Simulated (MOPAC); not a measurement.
# CH5BGaN (SMILES [GaH2][N]1BC1): MNDO

Aim: the vertical ionisation energy of CH5BGaN at MNDO, from 2 runs. 

Program for the calculation: MOPAC 23.2.5.

11 further runs of the same task are left out: 11 set aside as unsound or not needed.

### Step 1. Starting point

CH5BGaN: 9 atoms, total charge 0, spin state singlet. SMILES: `[GaH2][N]1BC1`. Geometry: optimised at MNDO.

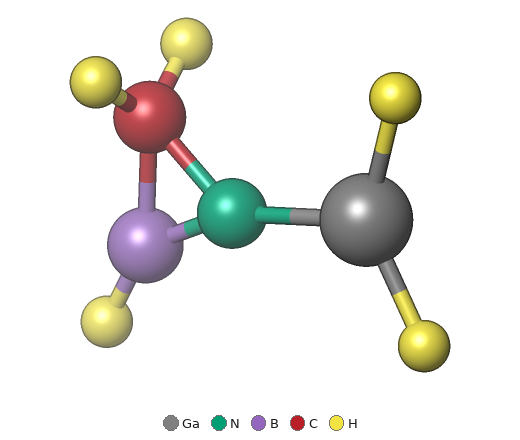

Viewed from a chosen angle; gallium grey, nitrogen teal, boron purple, carbon red, hydrogen yellow.

### Step 2. The harmonic vibrations at MNDO

Contents of mol.mop:

```
MNDO FORCE THERMO(298,398,100) THREADS=1 AUX(PRECISION=6)
CH5BGaN charge 0
[GaH2][N]1BC1
Ga    -0.683001 +1     1.488314 +1    -0.861751 +1
N      0.228397 +1    -0.015511 +1    -0.182920 +1
B      1.140549 +1    -0.999236 +1    -0.028735 +1
C     -0.041050 +1    -0.931105 +1     0.961258 +1
H      0.034721 +1     2.105040 +1    -2.136587 +1
H     -1.987564 +1     1.844163 +1    -0.029986 +1
H      2.108343 +1    -1.444826 +1    -0.454881 +1
H     -0.951185 +1    -1.554308 +1     0.887200 +1
H      0.018444 +1    -0.485071 +1     1.971115 +1
```

Launch:

```bash
$ mopac mol.mop
```

mol.out:

```text
MOPAC v23.2.5
MNDO CALCULATION RESULTS
[...]
           Empirical Formula: C H5 N Ga B  =     9 atoms
      MOLECULAR POINT GROUP   :   Cs
[...]
 DIPOLE           X         Y         Z       TOTAL
 POINT-CHG.    -3.543     0.383     0.004     3.563
 HYBRID         0.472    -0.272    -0.002     0.545
 SUM           -3.071     0.112     0.001     3.073
          GRADIENT NORM =   0.10777
[...]
          ZERO POINT ENERGY      36.124 KCAL/MOL
[...]
 FREQUENCY           105.66         N 2 -- B 3         +30.9% (311.3%)      0.0%
[...]
 FREQUENCY           134.55         N 2 -- C 4         +22.8% (224.4%)      0.0%
[...]
 FREQUENCY          1792.06         N 2 -- B 3         +35.7% ( 89.0%)     99.7%
[...]
 FREQUENCY          3022.90         B 3 -- H 7         +93.5% ( 99.7%)    100.0%
[...]
 FREQUENCY          3257.41         C 4 -- H 8         +49.1% ( 72.3%)     97.7%
[...]
 FREQUENCY          3318.10         C 4 -- H 8         +49.3% ( 69.5%)     96.6%
[...]
   TEMP. (K)   PARTITION FUNCTION   H.O.F.    ENTHALPY  HEAT CAPACITY ENTROPY
                                   KCAL/MOL   CAL/MOLE    CAL/K/MOL  CAL/K/MOL
 298.00  VIB.     0.1589D+02                  2021.1257    13.7315    12.2781
         ROT.     0.8363D+05                   888.2803     2.9808    25.5041
         INT.     0.1329D+07                  2909.4060    16.7123    37.7822
         TRA.     0.1140D+28                  1480.4672     4.9680    40.0430
         TOT.                       92.972    4389.8732    21.6803    77.8252
 298.00  VIB.     0.1589D+02                  2021.1257    13.7315    12.2781
         ROT.     0.8363D+05                   888.2803     2.9808    25.5041
[...]
           FORCE CONSTANT IN CARTESIAN COORDINATES (Millidynes/A)
    ATOM   CHEMICAL       X               Y               Z
   NUMBER   SYMBOL  FORCE CONSTANT  FORCE CONSTANT  FORCE CONSTANT
      1      Ga        4.826363        2.597622        0.462806
      2       N       14.891916        4.823097        0.719681
      3       B       10.161960        9.564368        1.512824
      4       C        4.410476       11.751845        8.139919
      5       H        0.344291        1.051944        0.064277
      6       H        0.356372        1.047446        0.063978
      7       H        2.003911        3.330048        0.307167
      8       H        0.579271        2.541053        4.273808
      9       H        0.579947        2.626656        4.187528
[...]
 * JOB ENDED NORMALLY *
[...]
```

Run time: 0.08 s. Hardware: 1 thread of Intel Xeon 6975P-C (Granite Rapids), shared host.

### Step 3. The doublet cation: the energy at MNDO

Contents of run.mop:

```
MNDO DOUBLET CHARGE=1 DISP 1SCF AUX(PRECISION=9) THREADS=1


Ga    -0.683001 +1     1.488314 +1    -0.861751 +1
N      0.228397 +1    -0.015511 +1    -0.182920 +1
B      1.140549 +1    -0.999236 +1    -0.028735 +1
C     -0.041050 +1    -0.931105 +1     0.961258 +1
H      0.034721 +1     2.105040 +1    -2.136587 +1
H     -1.987564 +1     1.844163 +1    -0.029986 +1
H      2.108343 +1    -1.444826 +1    -0.454881 +1
H     -0.951185 +1    -1.554308 +1     0.887200 +1
H      0.018444 +1    -0.485071 +1     1.971115 +1
```

Launch:

```bash
$ mopac run.mop
```

run.out:

```text
MOPAC v23.2.5
MNDO CALCULATION RESULTS
[...]
           Empirical Formula: C H5 N Ga B  =     9 atoms
      MOLECULAR POINT GROUP   :   Cs
[...]
     SCF FIELD WAS ACHIEVED
[...]
                              SUM =        307.84752 KCAL/MOL = FINAL HEAT OF FORMATION
          TOTAL ENERGY            =       -522.28439 EV
          ELECTRONIC ENERGY       =      -1539.18068 EV
          CORE-CORE REPULSION     =       1016.89630 EV
          COSMO AREA              =        118.02 SQUARE ANGSTROMS
          COSMO VOLUME            =        102.18 CUBIC ANGSTROMS
          IONIZATION POTENTIAL    =         16.494089 EV
          ALPHA SOMO LUMO (EV)    =        -16.494 -5.624
          BETA  SOMO LUMO (EV)    =        -16.585 -8.780
          NO. OF ALPHA ELECTRONS  =         10
          NO. OF BETA  ELECTRONS  =          9
          MOLECULAR WEIGHT        =        111.6022         POINT GROUP:  Cs
[...]
                             CARTESIAN COORDINATES
   1   Ga       -0.683001000     1.488314000    -0.861751000
   2    N        0.228397000    -0.015511000    -0.182920000
   3    B        1.140549000    -0.999236000    -0.028735000
   4    C       -0.041050000    -0.931105000     0.961258000
   5    H        0.034721000     2.105040000    -2.136587000
   6    H       -1.987564000     1.844163000    -0.029986000
   7    H        2.108343000    -1.444826000    -0.454881000
   8    H       -0.951185000    -1.554308000     0.887200000
   9    H        0.018444000    -0.485071000     1.971115000
           Empirical Formula: C H5 N Ga B  =     9 atoms
      MOLECULAR POINT GROUP   :   Cs
[...]
              NET ATOMIC CHARGES AND DIPOLE CONTRIBUTIONS
  ATOM NO.   TYPE          CHARGE      No. of ELECS.   s-Pop       p-Pop
    1         Ga           0.626068        2.3739     1.03988     1.33405
    2          N          -0.424972        5.4250     1.63177     3.79320
    3          B           0.178446        2.8216     1.22414     1.59742
    4          C           0.188636        3.8114     1.25328     2.55808
    5          H           0.042820        0.9572     0.95718
    6          H           0.020872        0.9791     0.97913
    7          H           0.188777        0.8112     0.81122
    8          H           0.089367        0.9106     0.91063
    9          H           0.089986        0.9100     0.91001
 DIPOLE           X         Y         Z       TOTAL
 POINT-CHG.     1.176    -2.293     1.209     2.847
 HYBRID         0.068    -0.851     0.787     1.161
 SUM            1.244    -3.144     1.996     3.926
[...]
                    (S**2)  =    0.754831
[...]
 * JOB ENDED NORMALLY *
[...]
```

Wall time 0.04 s (1 thread of Intel Xeon 6975P-C (Granite Rapids), shared host).

### Step 4. Summary of results

At MNDO:

| quantity | value |
| --- | --- |
| run 2, MNDO: heat of formation | 93.0 kcal/mol |
| run 2, MNDO: lowest harmonic wavenumber | 106 cm⁻¹ |
| run 2, MNDO: highest harmonic wavenumber | 3318 cm⁻¹ |
| run 2, MNDO: zero-point energy | 151.1 kJ/mol |
| doublet cation: total energy | -19.19360 Eh |
| doublet cation: HOMO energy (over α and β) | -16.49 eV |
| doublet cation: LUMO energy (over α and β) | -8.78 eV |
| doublet cation: heat of formation | 307.8 kcal/mol |
| doublet cation: ⟨S²⟩ | 0.755 |
| vertical ionisation energy (to the doublet cation) | 9.318 eV |

**Reading.** Removing an electron at fixed nuclei costs 9.32 eV (899 kJ/mol). All 21 modes (run 2, MNDO) are real, so the shape is a minimum at this level.
